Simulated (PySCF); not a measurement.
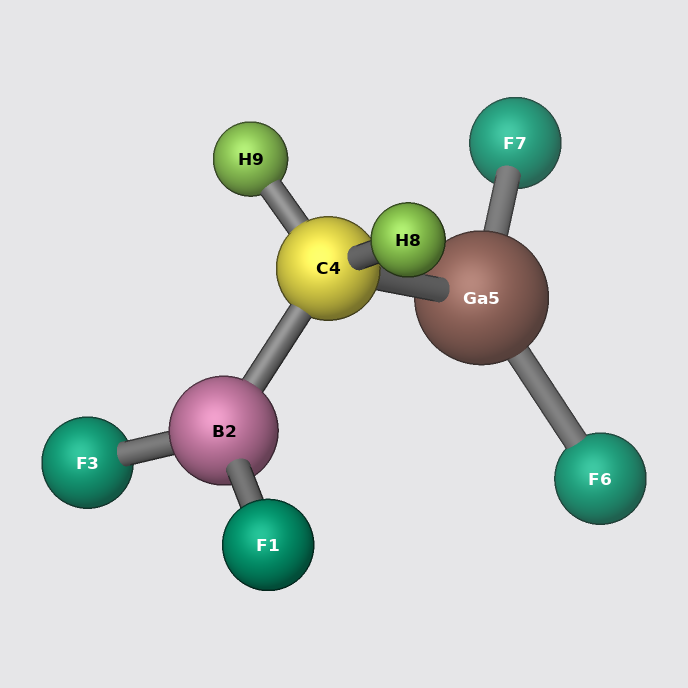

The geometry was computed by an optimisation with PBE0-D3(BJ)/def2-SVP. No frequency run is at hand to confirm it as a minimum. Method: delta-SCF UKS SCAN, pcX-2 on the ionised atom, pcseg-1 elsewhere, spin-free X2C (PySCF 2.14.0).

Give the core-electron binding energies (to vacuum) of F1 1s, B2 1s, C4 1s, F6 1s.

```
atom  level  binding energy (eV)
  F1     1s                693.9
  B2     1s                200.0
  C4     1s                291.5
  F6     1s                691.5
```

Cost: the PySCF run behind this (9 atoms in its input) took 22 s on one thread of Arm Neoverse V2, with a peak memory of 0.52 GiB. The host was shared, so the time is rough.
